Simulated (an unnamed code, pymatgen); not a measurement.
# What does TeS₂ look like in a diffractometer?

```cif
data_sample
_cell_length_a 3.81263
_cell_length_b 3.81263
_cell_length_c 6.15177
_cell_angle_alpha 90.0000
_cell_angle_beta 90.0000
_cell_angle_gamma 120.0000
_space_group_name_H-M_alt 'P-3m1'
_space_group_IT_number 164
loop_
_space_group_symop_operation_xyz
  'x,y,z'
  '-x,-y,-z'
  '-y,x-y,z'
  'y,-x+y,-z'
  '-x+y,-x,z'
  'x-y,x,-z'
  'y,x,-z'
  '-y,-x,z'
  'x-y,-y,-z'
  '-x+y,y,z'
  '-x,-x+y,-z'
  'x,x-y,z'
loop_
_atom_site_label
_atom_site_type_symbol
_atom_site_fract_x
_atom_site_fract_y
_atom_site_fract_z
_atom_site_occupancy
  Te1 Te 0.000000 0.000000 0.000000 1
  S1 S 0.333333 0.666667 0.25055 1
```

The structure is made up (other elements in a known structure type) and was relaxed with DFT (r2SCAN) in that symmetry; it need not be stable.

Predict the lines for neutrons of λ = 2.0775 Å, 5° to 90° (lines of intensity 0.1 or more), with no thermal factor.

| 2θ (°) | d (Å) | I | hkl |
| --- | --- | --- | --- |
| 19.442 | 6.1518 | 40.6 | 001 |
| 36.673 | 3.3018 | 9.5 | 100 |
| 41.838 | 2.9093 | 100.0 | 011 |
| 54.973 | 2.2506 | 81.1 | 102 |
| 60.870 | 2.0506 | 5.3 | 003 |
| 66.036 | 1.9063 | 54.4 | 110 |
| 69.565 | 1.8209 | 25.6 | 111 |
| 73.211 | 1.7420 | 41.4 | 103 |
| 77.982 | 1.6509 | 2.9 | 200 |
| 81.303 | 1.5945 | 37.0 | 201 |
| 84.973 | 1.5379 | 13.4 | 004 |

The strongest lines are 011 at 41.84°, 102 at 54.97° and 110 at 66.04°. Calculated with pymatgen: kinematic powder neutron diffraction, constant wavelength, bound coherent scattering lengths of natural elements, Lorentz factor 1/(sin² θ cos θ), nuclear scattering alone. In this Laue class inequivalent planes fall at the same angle; a line is named by one strong member, which may differ between radiations.

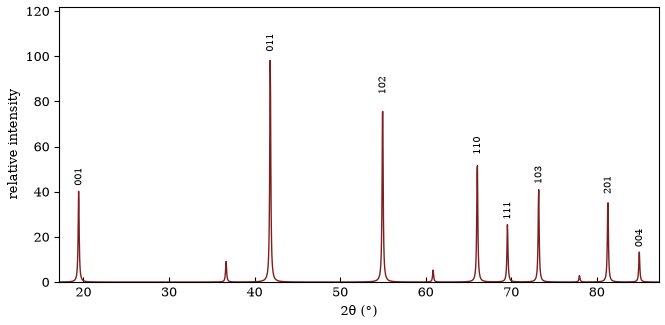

The lines, drawn with a common width; the strongest carry their indices.

What the underlying runs cost (TeS2), all on 4 threads of Arm Neoverse V2, shared host:

| program | run | level | atoms | k-mesh | cutoff | wall time |
| --- | --- | --- | --- | --- | --- | --- |
| pymatgen | neutron powder pattern | – | – | – | – | 1.2 s |
| unnamed code | cell relaxation | r2SCAN | 3 | 8×8×5 | 500 eV | 9.7 s |

[Logs are printed without paths, hosts, clocks, repeated set-up lines and the standing remarks that a program may print on its own settings, such as how far it seeks lower states.]

[A formula made up here can match a known compound.]
